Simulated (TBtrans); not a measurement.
# Conductance against thickness: layers of 1T-PtS₂ between Pb(111) leads, the lead typed as fcc

Runs of layers of 1T-PtS₂ between Pb(111) leads, the lead typed as fcc, by PBE in SIESTA and TBtrans, DZP basis; each point is a run of its own. Spin–orbit coupling is left out, which changes the bands of Pb strongly. Both spins are treated alike. The vertical scale is logarithmic.

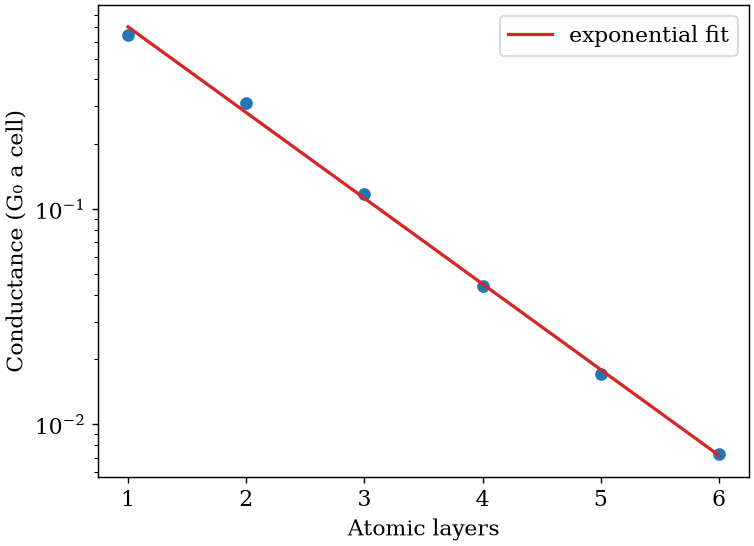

The conductance falls by a factor e for every 1.09 layers, which is a decay of β = 0.92 per layer.

Unless a measurement is named, the values are calculated.

Measured cost of this study's runs, whether or not they are used above (TBtrans, transmission, PBE, k-mesh 8×8×2, basis DZP, transverse mesh 14×14), all on 4 MPI ranks of Arm Neoverse V1, shared host:

| formula | atoms | wall time |
| --- | --- | --- |
| PtPb12S2 | 15 | 29 s |
| PtPb6S2 | 18 | 30 s |
| PtPb4S2 | 21 | 31 s |
| PtPb3S2 | 24 | 32 s |
| Pt5Pb12S10 | 27 | 33 s |
| PtPb2S2 | 30 | 34 s |

Each time is that of one step. Some steps read the files of earlier runs, which need not all be listed here.
